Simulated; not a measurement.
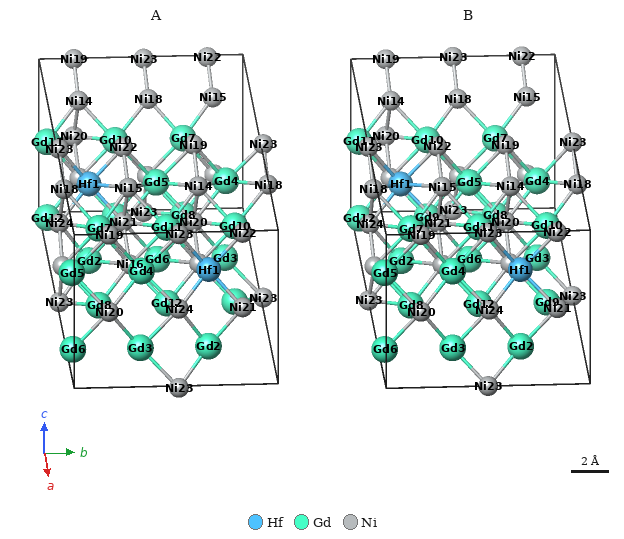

Two geometries of a defect cell of composition Gd11HfNi12, drawn at one scale. One is the start of a relaxation, the other its converged end. The picture is a ball-and-stick view of the larger cell on standard axes (2 times the calculation's cell) (origin shifted), seen from a free direction.

Method: DFT PBE, scalar-relativistic, plane waves, PAW. (plane-wave cutoff 420 eV; k-point mesh 3 × 3 × 3; occupations gaussian; smearing width 0.05 eV; collinear spin; atoms relaxed in a fixed cell; force threshold 0.03 eV/Å; at most 40 steps)

**Which one is relaxed?**

Structure A is the relaxed one. Atoms near the defect were shaken at random by about 0.03 Å in each direction, so part of the fall in energy undoes that. After 3 geometry steps the energy has fallen by 0.362 eV per cell of the calculation. Largest force component: 0.66 eV/Å at the start, 0.01 eV/Å at the end. The atom that moves furthest is a Ni atom (0.22 Å along [−1 2 −3]). Largest moves by element: Ni 0.22 Å, Hf 0.09 Å, Gd 0.05 Å. The lattice vectors keep their values. Some distances before and after: Hf–Ni 3.009 → 2.777 Å, Gd–Ni 2.830 → 3.016 Å, Hf–Ni 2.917 → 2.735 Å, Gd–Ni 2.850 → 3.030 Å. Cost: 19 min on 8 threads of Arm Neoverse V1, with other jobs on the host, peak memory 7.5 GiB.

Limits of the set-up: the periodic images lie only 8.4 Å apart, so the values are limited by the cell's size.
